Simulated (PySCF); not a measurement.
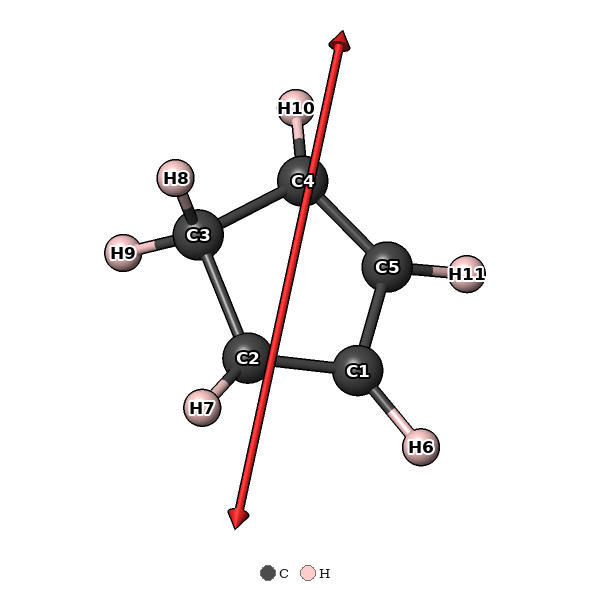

The double arrow shows the direction of the transition dipole to excited singlet state 1 (its length means nothing). Geometry: a frame of a GFN2-xTB molecular-dynamics simulation, not a minimum. Properties computed with TDDFT PBE0/def2-SVPD, vertical, gas phase, core orbitals frozen in the response (PySCF 2.14.0).

Question. How is the transition polarised?

Answer. Nearly parallel to the C1–C5 bond.

Question. Where does the transition lie, and how strong is it?

Answer. 5.62 eV (221 nm), oscillator strength 0.12, mainly HOMO → LUMO (weight 0.97); transition dipole 2.33 D.

Cost: the TDDFT PBE0/def2-SVPD run behind this (11 atoms in its input) needed 14 s of wall time on one thread of Arm Neoverse N1, with a peak memory of 0.61 GiB. The host was shared with other jobs.
